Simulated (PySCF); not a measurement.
Run report: C4H3F5, NMR shielding calculation

- system: C4H3F5
- method: GIAO PBE0/pcSseg-1 NMR shielding, non-relativistic, gas phase (PySCF 2.14.0)

The geometry comes from this level: GFN2-xTB, NEB image 8 of 0 to 8. It belongs to a series of runs on one base structure; here: NEB image 8 of 0 to 8. Figures and captions count atoms from 1; the log counts them from 0 in places.

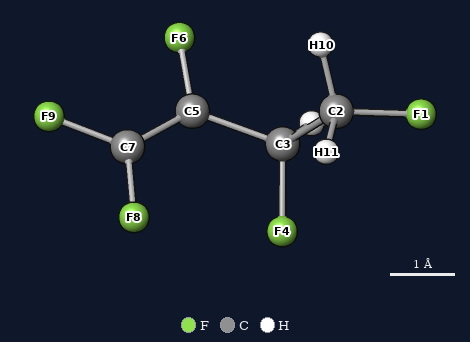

*The input geometry (ball-and-stick view, seen at a tilt; atoms are numbered from 1 in the order of the input).*

**Input**
```
{"job": {"kind": "nmr", "xc": "PBE0", "basis": "pcSseg-1", "pop": false}, "charge": 0, "multiplicity": 1}
F     -2.479200    -0.584700    -1.041000
C     -1.394500     0.148000    -0.657400
C     -0.308300    -0.773700    -0.085900
F      0.395000    -1.353400    -1.108500
C      0.635000    -0.019600     0.813700
F      0.282600    -0.024600     2.111300
C      1.727300     0.640000     0.440800
F      2.138100     0.738200    -0.807900
F      2.534900     1.288700     1.257700
H     -1.735800     0.854700     0.106000
H     -1.017900     0.672800    -1.540900
H     -0.776100    -1.587200     0.486000
```

The first line tells a small driver script what to run in PySCF; the rest is the geometry in Å.

Launched with:
```bash
OMP_NUM_THREADS=1 python <driver script> task.json out
```

**Log**
```
coarse grid: 11640 points
cycle   1  E = -652.4509714196  dE =  1.418e+00  |g| = 9.343e-01  |ddm| = 3.105e+00
cycle   2  E = -652.2686582587  dE =  1.823e-01  |g| = 1.450e+00  |ddm| = 1.604e+00
cycle   3  E = -652.5912296014  dE = -3.226e-01  |g| = 7.250e-02  |ddm| = 1.042e+00
cycle   4  E = -652.5917551904  dE = -5.256e-04  |g| = 4.392e-02  |ddm| = 6.473e-02
cycle   5  E = -652.5920731831  dE = -3.180e-04  |g| = 1.058e-02  |ddm| = 3.390e-02
cycle   6  E = -652.5920928901  dE = -1.971e-05  |g| = 3.565e-03  |ddm| = 8.971e-03
cycle   7  E = -652.5920954162  dE = -2.526e-06  |g| = 7.782e-04  |ddm| = 3.345e-03
final grid: 118968 points
cycle   8  E = -652.6765637817  dE = -4.965e-05  |g| = 7.710e-03  |ddm| = 2.319e-02
cycle   9  E = -652.6765528158  dE =  1.097e-05  |g| = 1.158e-02  |ddm| = 1.283e-02
cycle  10  E = -652.6765752974  dE = -2.248e-05  |g| = 8.610e-04  |ddm| = 7.343e-03
cycle  11  E = -652.6765754251  dE = -1.277e-07  |g| = 2.692e-04  |ddm| = 8.390e-04
cycle  12  E = -652.6765754361  dE = -1.099e-08  |g| = 1.287e-04  |ddm| = 2.655e-04
cycle  13  E = -652.6765754397  dE = -3.685e-09  |g| = 2.760e-05  |ddm| = 1.158e-04
cycle  14  E = -652.6765754399  dE = -1.532e-10  |g| = 7.872e-06  |ddm| = 2.700e-05
```

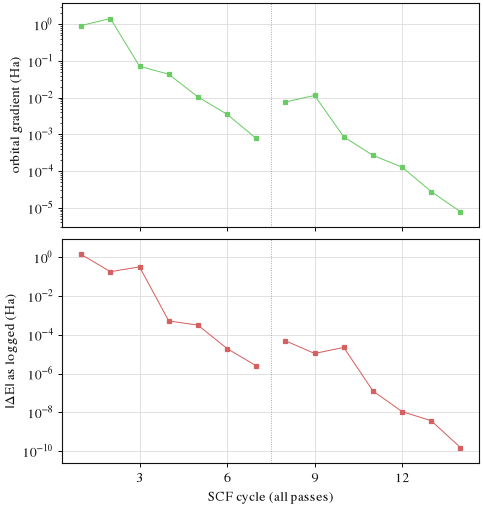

*Convergence of the self-consistent field: orbital gradient and size of the energy change against the SCF cycle. The dotted line marks the change from a coarse to the final integration grid.*

The first 7 cycles use a coarse grid, the final grid takes over at cycle 8, and the field converges after 14 cycles in all.

```
converged SCF energy = -652.6765754399

GIAO shielding tensors (ppm)
atom      isotropic    diamagn.    paramagn.     s11        s22        s33       span
  0 F      410.803     468.375     -57.572    368.420    402.578    461.411     92.991
  1 C       97.916     244.451    -146.535     68.480     81.941    143.327     74.847
  2 C       92.091     240.548    -148.457     71.627     81.247    123.399     51.772
  3 F      396.493     472.748     -76.255    371.098    389.082    429.299     58.201
  4 C       51.945     255.180    -203.235     14.329     52.491     89.016     74.686
  5 F      368.679     471.656    -102.976    311.982    387.380    406.676     94.694
  6 C       19.068     249.368    -230.300    -43.675     41.727     59.153    102.829
  7 F      288.848     474.066    -185.218    271.037    290.266    305.240     34.203
  8 F      267.595     469.383    -201.788    240.135    277.603    285.048     44.913
  9 H       26.914      28.617      -1.704     22.553     28.167     30.020      7.467
 10 H       26.526      28.558      -2.031     22.495     27.263     29.821      7.326
 11 H       25.913      27.983      -2.070     24.054     25.142     28.543      4.489
```

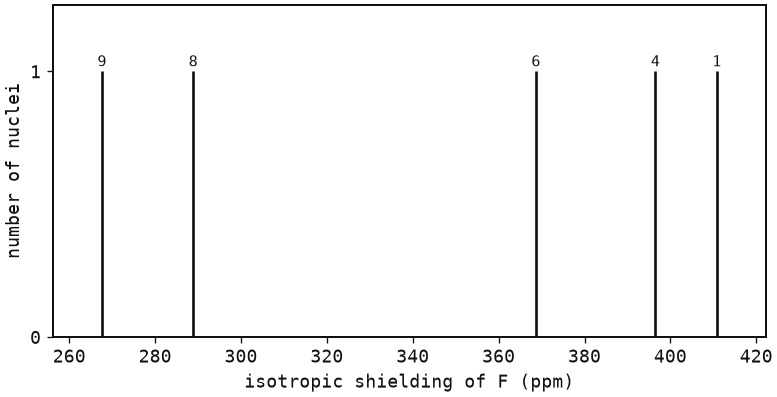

*Isotropic shieldings of the fluorine nuclei in this fixed geometry, labelled by atom number; shielding grows to the right, so chemical shift grows to the left.*

The least shielded is F9 (267.6 ppm), the most shielded F1 (410.8 ppm).

**Key numbers**

- outcome: converged
- total energy: −652.676575 hartree
- HOMO: −7.83 eV
- LUMO: −0.06 eV
- dipole moment: 1.18 D
- isotropic shielding, F: 267.6 to 410.8 ppm
- isotropic shielding, C: 19.1 to 97.9 ppm
- isotropic shielding, H: 25.9 to 26.9 ppm
- hardware: 1 CPU thread, shared host
- wall time: 46 s
- peak memory: 0.78 GiB

Hardware used: one thread of Intel Xeon at 2.5 GHz. The machine was shared with other jobs.
